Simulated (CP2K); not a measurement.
# B2Si2H8 (SMILES B[SiH](B)[SiH3]): GFN0-xTB

What is the energy change on altering one bond length of B2Si2H8 at GFN0-xTB? 

The results are computed with CP2K 2026.2.

4 further runs of the same task are left out: 1 that didn't finish, 3 set aside as unsound or not needed.

### Step 1. The system as given

The species is B2Si2H8 (12 atoms), meant as a singlet with charge 0. As SMILES, `B[SiH](B)[SiH3]`. The coordinates come from a GFN2-xTB relaxation.

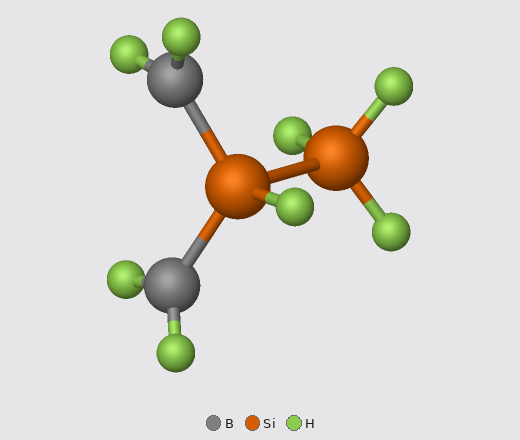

The structure, seen from a chosen angle (boron grey, silicon orange, hydrogen green).

### Step 2. Energy and forces at GFN0-xTB

molecule.inp

```
&GLOBAL
 PROJECT_NAME molecule
 RUN_TYPE ENERGY_FORCE
 PRINT_LEVEL MEDIUM
&END
&FORCE_EVAL
 METHOD QUICKSTEP
 &DFT
  &QS
   METHOD XTB
   EPS_DEFAULT 1.0E-10
   &XTB
    GFN_TYPE 0
    CHECK_ATOMIC_CHARGES F
   &END
  &END
  # isolated system
  &POISSON
   PERIODIC NONE
   POISSON_SOLVER ANALYTIC
  &END
  &SCF
   SCF_GUESS ATOMIC
   EPS_SCF 1.0E-07
   MAX_SCF 150
   ADDED_MOS 8
   &DIAGONALIZATION
    ALGORITHM STANDARD
   &END
   &MIXING
    METHOD DIRECT_P_MIXING
    ALPHA 0.4
   &END
   &SMEAR ON
    METHOD FERMI_DIRAC
    ELECTRONIC_TEMPERATURE [K] 300
   &END
  &END
  # extra output
  &PRINT
   &MOMENTS
    PERIODIC F
    REFERENCE COM
    MAX_MOMENT 1
   &END
   &MO ON
    ENERGIES T
    OCCUPATION_NUMBERS T
    NDIGITS 6
    &EACH
     QS_SCF 0
    &END
    ADD_LAST NUMERIC
   &END
   &HIRSHFELD OFF
   &END
  &END
 &END
 # atoms, cell and kinds
 &SUBSYS
  &CELL
   ABC 14.1 14.6 15.3
   PERIODIC NONE
  &END
  &COORD
   B     -1.139830     1.681510    -0.187610
   Si     0.217570     0.477830     0.508940
   B     -0.356110    -0.818780     1.838450
   Si     0.898140    -0.809280    -1.349870
   H     -2.165080     1.257590    -0.565210
   H     -0.986750     2.840360    -0.268210
   H      1.466110     1.187980     0.903060
   H     -1.306780    -1.477740     1.644790
   H      0.208340    -0.989830     2.850290
   H      1.414320     0.011470    -2.447620
   H     -0.204970    -1.593550    -1.908740
   H      1.955040    -1.767560    -1.018260
  &END
  &TOPOLOGY
   &CENTER_COORDINATES
   &END
  &END
 &END
 &PRINT
  &FORCES ON
  &END
 &END
&END
```

Launch:

```
OMP_NUM_THREADS=1 cp2k.psmp molecule.inp > molecule.out
```

The program printed:

```text
CP2K| version string:                                       CP2K version 2026.2
[...]
 GLOBAL| Method name                                                        CP2K
[...]
 GLOBAL| Run type                                                   ENERGY_FORCE
[...]
                             - Atoms:                                         12
[...]
                             - Spherical basis functions:                     42
[...]
 Number of electrons:                                                         22
[...]
  Fermi energy:                                                -0.32530359749898
[...]
 TB_DIPOLE| Moment [Debye]         -2.05785114       0.32510747       1.22123707
 TB_DIPOLE| Derivative [a.u.]       0.00000000       0.00000000       0.00000000
[...]
 ENERGY| Total FORCE_EVAL ( QS ) energy [hartree]            -10.616729561357223
 FORCES| Atomic forces [hartree/bohr]
 FORCES|   Atom     x               y               z               |f|
 FORCES|      1  4.47186830E-03 -3.57047677E-03  6.03719628E-03   8.31827202E-03
 FORCES|      2  4.46140146E-03 -6.70149215E-03 -9.88492680E-03   1.27485638E-02
 FORCES|      3  4.99143048E-04  7.75109098E-03 -3.34550210E-03   8.45700535E-03
 FORCES|      4 -3.01614725E-03  6.44877334E-03  9.16735409E-03   1.16070756E-02
 FORCES|      5 -3.19962784E-03 -4.41592179E-03 -1.58751940E-03   5.67963039E-03
 FORCES|      6  3.35170379E-03  3.91966944E-03  4.92134729E-04   5.18072615E-03
 FORCES|      7 -7.14855272E-03 -3.10599410E-03 -1.10406853E-03   7.87197388E-03
 FORCES|      8 -3.57578231E-03 -1.89631702E-03 -3.45683801E-03   5.32277807E-03
 FORCES|      9  4.27704460E-03  9.95621486E-04  2.92422559E-03   5.27593289E-03
 FORCES|     10  1.22034495E-05 -4.19192377E-04  5.94168885E-04   7.27260501E-04
 FORCES|     11  1.91962728E-04  3.75978768E-04  4.13841713E-04   5.91163841E-04
 FORCES|     12 -3.25217255E-04  6.18260178E-04 -2.50066450E-04   7.41987291E-04
 FORCES| Sum    -6.17453137E-17 -1.66316613E-16  8.02309608E-17
[...]
```

It took 0.22 s on 1 thread of Arm Neoverse V2, shared host.

### Step 3. The distorted shape at the same level

mol.inp

```
&GLOBAL
  PROJECT_NAME mol
  RUN_TYPE ENERGY_FORCE
  PRINT_LEVEL MEDIUM
&END
&FORCE_EVAL
  METHOD QS
  &DFT
    ! Quickstep
    &QS
      METHOD XTB
      EPS_DEFAULT 1.0E-10
      &XTB
        GFN_TYPE 0
        CHECK_ATOMIC_CHARGES F
      &END
    &END
    &POISSON
      PERIODIC NONE
      POISSON_SOLVER ANALYTIC
    &END
    &SCF
      SCF_GUESS ATOMIC
      EPS_SCF 1.0E-07
      MAX_SCF 150
      ADDED_MOS 8
      &DIAGONALIZATION
        ALGORITHM STANDARD
      &END
      &MIXING
        METHOD DIRECT_P_MIXING
        ALPHA 0.4
      &END
      &SMEAR ON
        METHOD FERMI_DIRAC
        ELECTRONIC_TEMPERATURE [K] 300
      &END
    &END
    ! extra output
    &PRINT
      &MOMENTS
        PERIODIC F
        REFERENCE COM
        MAX_MOMENT 1
      &END
      &MO ON
        ENERGIES T
        OCCUPATION_NUMBERS T
        NDIGITS 6
        &EACH
          QS_SCF 0
        &END
        ADD_LAST NUMERIC
      &END
      &HIRSHFELD OFF
      &END
    &END
  &END
  &SUBSYS
    &CELL
      ABC 14.3 14.8 15.3
      PERIODIC NONE
    &END
    &COORD
      B     -1.351194     1.873151    -0.253927
      Si     0.006206     0.669471     0.442623
      B     -0.567474    -0.627139     1.772133
      Si     0.686776    -0.617639    -1.416187
      H     -2.376444     1.449231    -0.631527
      H     -1.198114     3.032001    -0.334527
      H      1.254746     1.379621     0.836743
      H     -1.518144    -1.286099     1.578473
      H     -0.003024    -0.798189     2.783973
      H      1.202956     0.203111    -2.513937
      H     -0.416334    -1.401909    -1.975057
      H      1.955040    -1.767560    -1.018260
    &END
    &TOPOLOGY
      &CENTER_COORDINATES
      &END
    &END
  &END
  ! extra output
  &PRINT
    &FORCES ON
    &END
  &END
&END
```

Launch:

```
OMP_NUM_THREADS=1 cp2k.psmp -i mol.inp -o mol.out
```

The program printed:

```text
CP2K| version string:                                       CP2K version 2026.2
[...]
 GLOBAL| Method name                                                        CP2K
[...]
 GLOBAL| Run type                                                   ENERGY_FORCE
[...]
                             - Atoms:                                         12
[...]
                             - Spherical basis functions:                     42
[...]
 Number of electrons:                                                         22
[...]
  Fermi energy:                                                -0.32584075234746
[...]
 TB_DIPOLE| Moment [Debye]         -3.16051851       1.31935711       0.90283319
 TB_DIPOLE| Derivative [a.u.]       0.00000000       0.00000000       0.00000000
[...]
 ENERGY| Total FORCE_EVAL ( QS ) energy [hartree]            -10.603460190555433
 FORCES| Atomic forces [hartree/bohr]
 FORCES|   Atom     x               y               z               |f|
 FORCES|      1  4.26884320E-03 -3.48880191E-03  5.63692360E-03   7.88477449E-03
 FORCES|      2  6.20860815E-03 -8.21016205E-03 -9.66063058E-03   1.41167050E-02
 FORCES|      3  3.18026344E-04  7.86682881E-03 -3.06115658E-03   8.44741474E-03
 FORCES|      4  1.53825073E-02 -1.04400585E-02  1.43269114E-02   2.34707636E-02
 FORCES|      5 -3.19994052E-03 -4.38541946E-03 -1.55620459E-03   5.64741498E-03
 FORCES|      6  3.35422849E-03  3.86045546E-03  6.19505536E-04   5.15148058E-03
 FORCES|      7 -7.16209892E-03 -2.87195861E-03 -8.33446559E-04   7.76134269E-03
 FORCES|      8 -3.53737793E-03 -1.90757354E-03 -3.49831650E-03   5.32823589E-03
 FORCES|      9  4.31480019E-03  9.67521710E-04  2.88744516E-03   5.28118722E-03
 FORCES|     10  1.99630068E-03 -3.44177800E-03  2.51114394E-03   4.70498630E-03
 FORCES|     11  3.75027408E-03 -1.13365206E-03  1.77315472E-03   4.30044188E-03
 FORCES|     12 -2.56941711E-02  2.31845982E-02 -9.14532952E-03   3.57959924E-02
 FORCES| Sum     0.00000000E+00 -3.81639165E-17 -1.50920942E-16
[...]
```

Run time: 0.22 s. Hardware: 1 thread of Arm Neoverse V2, shared host.

### Step 4. Summary of results

At GFN0-xTB:

| quantity | value |
| --- | --- |
| first shape: total energy | -10.61673 Eh |
| first shape: dipole moment (from atomic charges alone) | 2.41 D |
| first shape: HOMO energy | -9.89 eV |
| first shape: LUMO energy | -7.96 eV |
| first shape: HOMO–LUMO gap | 1.94 eV |
| first shape: dispersion energy | -9.83 kJ/mol |
| first shape: largest force on an atom | 0.656 eV/Å |
| distorted shape: total energy | -10.60346 Eh |
| distorted shape: dipole moment (from atomic charges alone) | 3.54 D |
| distorted shape: HOMO energy | -9.91 eV |
| distorted shape: LUMO energy | -7.97 eV |
| distorted shape: HOMO–LUMO gap | 1.94 eV |
| distorted shape: dispersion energy | -9.81 kJ/mol |
| distorted shape: largest force on an atom | 1.841 eV/Å |
| energy change with the Si4–H12 bond stretched from 1.465 to 1.758 Å | 0.361 eV |

What this shows: With the Si4–H12 bond stretched from 1.465 to 1.758 Å the energy rises by 0.36 eV (34.8 kJ/mol). The first shape isn't relaxed at this level, so the change isn't measured from a minimum. The largest force (first shape) is 0.66 eV/Å: the shape isn't a stationary point for this species at this level. The dipole (first shape) comes from point charges on the atoms alone, without atomic dipoles, so it is partial. The dipole (distorted shape) comes from point charges on the atoms alone, without atomic dipoles, so it is partial.
